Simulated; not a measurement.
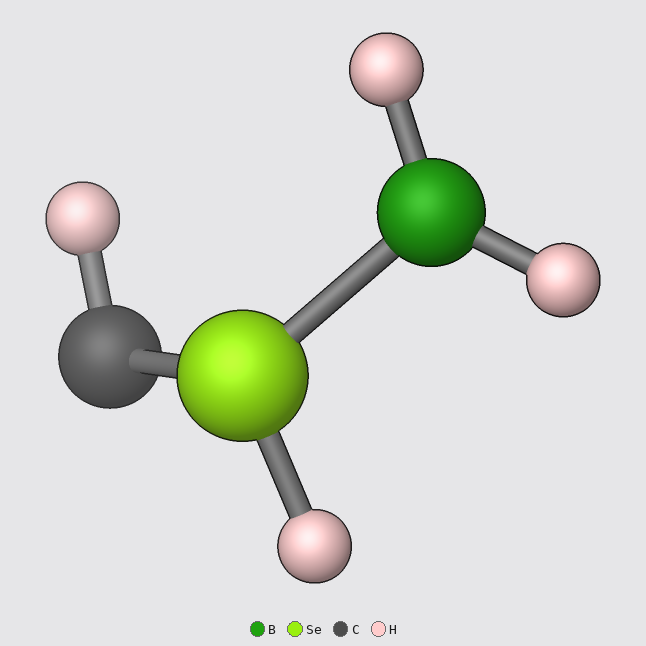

The picture comes from a calculation with the program.

Every bond is drawn as one stick, whatever its order.

Charge +1, singlet.

Question: Count the atoms of each element.

Answer: CH4BSe(+), 7 atoms: 1 carbon, 4 hydrogen, 1 boron and 1 selenium.

Question: What is the point group of this geometry?

Answer: C1.

Question: How many sets of symmetry-equivalent atoms are there?

Answer: 7: 1 B, 1 Se, 1 C, 1 H, 1 H, 1 H, 1 H.

Question: How many bonds of each kind are drawn?

Answer: 2 B–H, 1 B–Se, 1 C–Se, 1 Se–H, 1 C–H. Sticks follow a distance rule.

Timing: the run behind this (7 atoms in its input) took 14 s on 2 threads of Intel Xeon. The host was shared, and the program was a development build.
